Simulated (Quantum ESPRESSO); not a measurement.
# Dipole at the next field: honeycomb InAs, 2 layers, AA stacking

**Set-up.** Quantum ESPRESSO 7.5, LDA, GBRV ultrasoft; sawtooth field along the normal with dipole correction, ions clamped, threshold 1e-9 Ry; cell area 16.199 Å².

```
field (V/Å)  dipole (e Å a cell)
          0              0.12756
        0.1              0.19283
        0.2              0.25752
```

One more run was made and is withheld. What is the dipole at 0.3 V/Å, and what electrostatic thickness 4πα/A follows from the rows?

By hand: The slope is (0.25752 − (0.12756))/0.2 = 0.6498 e Å²/V, so 4πα/A = 180.95 × 0.6498/16.199 = 7.26 Å. Linear response gives p = 0.12756 + 0.6498 × (0.3) = 0.32250 e Å; a parabola through the three rows gives 0.32163.

**The withheld run.** p = 0.32181 e Å. The line misses by 0.4 % of the induced dipole and the parabola by 0.1 %. The response is linear over this range.

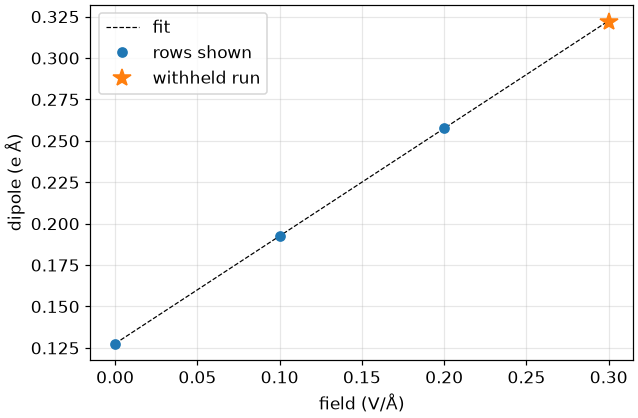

The rows shown, the fit and the withheld run.

**Limits.** Electrons alone respond; local and semilocal functionals tend to overscreen.

Measured cost of this study's runs, whether or not they are used above (Quantum ESPRESSO's pw.x, SCF, LDA, InAs, 4 atoms, k-mesh 6×6×1, cutoff 40 Ry): 4 runs, 37 to 60 s each, on 4 MPI ranks of Arm Neoverse V1, shared host.

[Logs are printed without paths, hosts, clocks, repeated set-up lines and the standing remarks that a program may print on its own settings, such as how far it seeks lower states.]
